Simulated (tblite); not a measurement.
## Property calculation, with input and output: C2H6CuN

C2H6CuN (Cu(C2H4)(NH2)), computed with IPEA1-xTB, U-SCC, GB solvent (tblite 0.8.0).

The atoms were displaced at random from an optimised geometry.

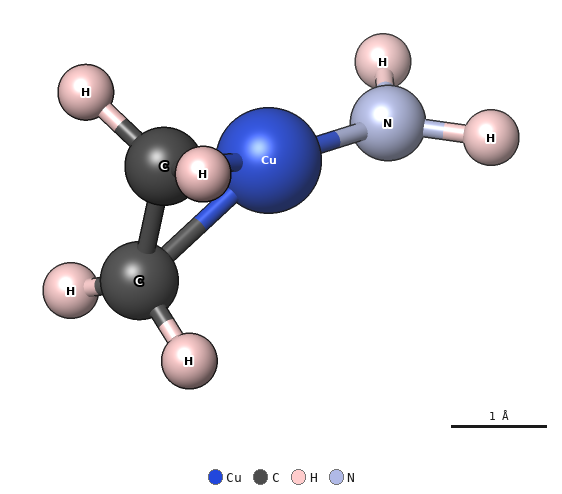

Fig. 1: The structure (ball-and-stick view, seen at a tilt). Sticks mark near contacts. Bond lengths as drawn: Cu–N 1.74 Å, C–C 1.45 Å, C–Cu 1.75 to 1.95 Å, C–H 1.00 to 1.16 Å and H–N 1.10 to 1.17 Å.

### The input (job.py)
```python
"""IPEA1-xTB single point with population analysis"""
import json
import numpy as np
from tblite.interface import Calculator
from tblite.interface import symbols_to_numbers

symbols = list(map(str, np.loadtxt("geom.xyz", skiprows=2, usecols=0, dtype=str, ndmin=1)))
numbers = np.array(symbols_to_numbers(symbols))
positions = np.loadtxt("geom.xyz", skiprows=2, usecols=(1, 2, 3), ndmin=2) / 0.5291772

tb = Calculator("IPEA1-xTB", numbers, positions, charge=0, uhf=0)
tb.set("mixer-damping", 0.6)
tb.set("guess", 2)  # eeqbc
tb.add("spin-polarization", 1.0)
tb.add("gb-solvation", 78.4, "still")
tb.add("bond-orders")
tb.add("molecular-multipoles")
result = tb.singlepoint()

thr = 0.2
print(f"E(total): {result.get('energy') * 627.5095:.8f} kcal/mol")
eps = np.atleast_2d(result.get("orbital-energies")) * 27.211386
occ = np.atleast_2d(result.get("orbital-occupations"))
filled = occ.sum(axis=0) if eps.shape[0] == 1 else occ[0]
homo = np.nonzero(filled > 0.5)[0].max()
print("  MO   occupation   energy/eV")
for i in range(max(0, homo - 4), min(eps.shape[1], homo + 5)):
    print(f"{i + 1:4d} {filled[i]:10.4f} {eps[0, i]:12.4f}")
mu = result.get("dipole") * 2.541746
print(f"Dipole moment: {np.linalg.norm(mu):.4f} D, components " + " ".join(f"{c:.4f}" for c in mu))
q = result.get("charges")
print("atom     charge    atomic energy/Eh")
for i, (s, e) in enumerate(zip(symbols, result.get("energies"))):
    print(f"{s:<2}{i + 1:<3} {q[i]:9.4f} {e:14.6f}")
bo = result.get("bond-orders")
bo = bo[..., 0] if bo.ndim == 3 else bo
print("Bond orders above {}:".format(thr))
for i in range(len(symbols)):
    for k in range(i):
        if bo[i, k] > thr:
            print(f"  {symbols[k]}{k + 1}-{symbols[i]}{i + 1}  {bo[i, k]:.3f}")
print("traceless quadrupole (xx xy yy xz yz zz, e bohr^2):", np.round(result.get("quadrupole"), 4))
out = {k: np.asarray(result.get(k)).tolist() for k in ("energy", "gradient", "charges", "dipole", "orbital-energies", "orbital-occupations", "bond-orders", "energies", "quadrupole")}
out.update(symbols=symbols, positions=(positions * 0.529177210903).tolist())
json.dump(out, open("results.json", "w"))
```

### File geom.xyz
```
10
start geometry
Cu    -0.047640     0.146829    -0.429291
C     -0.007092     0.720729     1.224598
C      0.008420    -0.728606     1.310996
H      0.818388     1.246735     1.515633
H     -1.086411     1.089556     1.437294
H     -0.793839    -1.307305     1.453107
H      1.029598    -1.083393     1.452959
N     -0.033162    -0.010695    -2.165455
H     -0.929140    -0.055717    -2.918252
H      0.837965     0.093874    -2.834800
```

Hardware: 1 thread of AMD EPYC (Zen 3), 192 GiB of memory available, shared host.

Launch command:
```bash
python job.py
```

### Output
```
------------------------------------------------------------
  cycle        total energy    energy error   density error
------------------------------------------------------------
      1     -16.32747438040  -1.6536081E+01   3.8757244E-01
      2     -16.19427329763   1.3320108E-01   2.1318847E-01
      3     -15.81178682210   3.8248648E-01   2.1999961E-01
      4     -16.38005085946  -5.6826404E-01   3.8336657E-02
      5     -16.38293914648  -2.8882870E-03   2.8791347E-02
      6     -16.38423687054  -1.2977241E-03   2.4669409E-02
      7     -16.38713627181  -2.8994013E-03   5.8139393E-03
      8     -16.38743735142  -3.0107961E-04   6.1321797E-04
      9     -16.38743748962  -1.3819872E-07   1.7953174E-04
     10     -16.38743770155  -2.1193406E-07   4.1192183E-05
     11     -16.38743770110   4.4744652E-10   2.9862872E-05
     12     -16.38743770520  -4.0943746E-09   3.8310957E-06
------------------------------------------------------------

 total:                                   0.009 sec
E(total): -10283.27284067 kcal/mol
  MO   occupation   energy/eV
  11     1.0000     -11.5772
  12     1.0000     -11.4564
  13     1.0000     -11.2938
  14     1.0000     -10.7839
  15     1.0000     -10.0795
  16     0.0000      -6.3813
  17     0.0000      -5.1804
  18     0.0000      -4.9742
  19     0.0000      -3.4595
Dipole moment: 0.9127 D, components 0.0904 -0.0782 0.9048
atom     charge    atomic energy/Eh
Cu1      0.2127      -4.599156
C 2     -0.0824      -2.366732
C 3     -0.0840      -2.368175
H 4      0.0383      -0.558476
H 5      0.0223      -0.546836
H 6      0.0432      -0.560600
H 7      0.0290      -0.555664
N 8     -0.4033      -3.744200
H 9      0.1085      -0.537838
H 10     0.1157      -0.549761
Bond orders above 0.2:
  Cu1-C2  0.546
  C2-H4  0.966
traceless quadrupole (xx xy yy xz yz zz, e bohr^2): [ 1.1457  1.6047 -3.7079 -0.137  -0.274   2.5622]
```

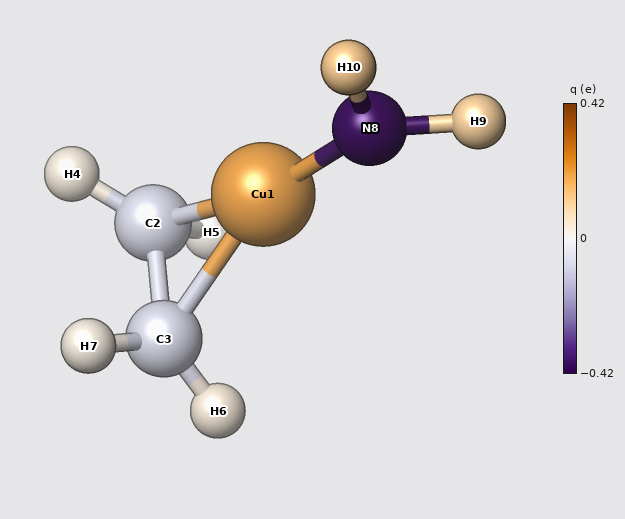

Fig. 2: Mulliken charges, as the colour of each atom (ball-and-stick view, seen at a tilt; atoms are numbered from 1 in the order of the input). By element: Cu +0.21, C −0.08, H +0.02 to +0.12 and N −0.40 e.

### Summary

- outcome: converged
- total energy: −16.387438 hartree
- basis functions: 36
- largest force: 7.419 eV/Å
- HOMO: −10.08 eV
- LUMO: −6.38 eV
- dipole moment: 0.91 D
- peak memory: 0.067 GiB

### Remarks

Settings noted for this run: damping; epsilon; guess; kernel; solvent_model; spinpol.

Timing: the tblite run behind this (10 atoms in its input) took 0.14 s of wall time on one thread of AMD EPYC 7R43 (Zen 3). The machine was shared with other jobs, which can slow a run.
